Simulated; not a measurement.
# HfS₂: zone-centre modes as displacements

A single layer of HfS₂ with a hexagonal cell, 2.9 Å from its lowest to its highest nuclei. The arrows show how the atoms move in three of the vibrations at the zone centre; half a period later all arrows turn round. Modes computed with PBE+D3(BJ) by linear response (a plane-wave cutoff of 420 eV and 9 × 9 × 1 k-points).

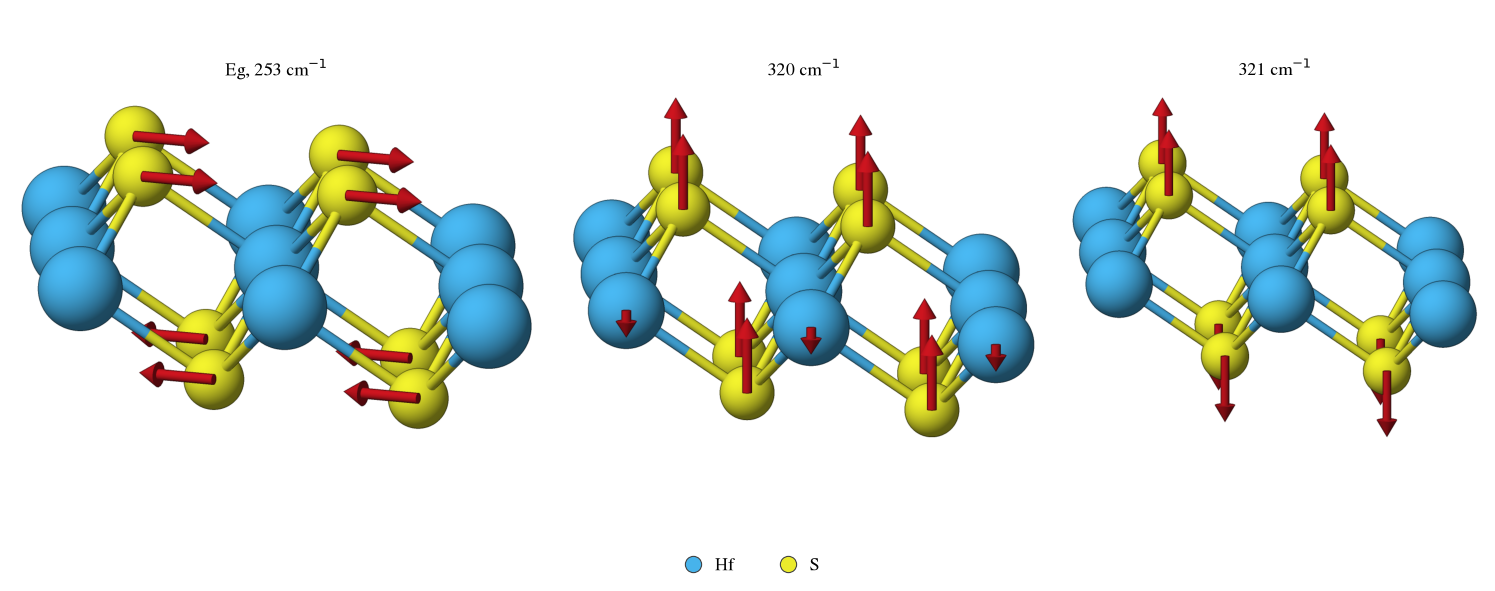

The Eg mode at 253 cm⁻¹ is twofold, so the motion can also point elsewhere; in it only S atoms move. The mode at 320 cm⁻¹: S has 74 % of the kinetic energy. The mode at 321 cm⁻¹: the Hf atom stays at rest and the S atoms move.

Measured cost: 23 s on 8 threads of Arm Neoverse V1, shared host (DFPT phonons, PBE+D3(BJ), HfS2, 3 atoms, k-mesh 9×9×1, cutoff 420 eV).
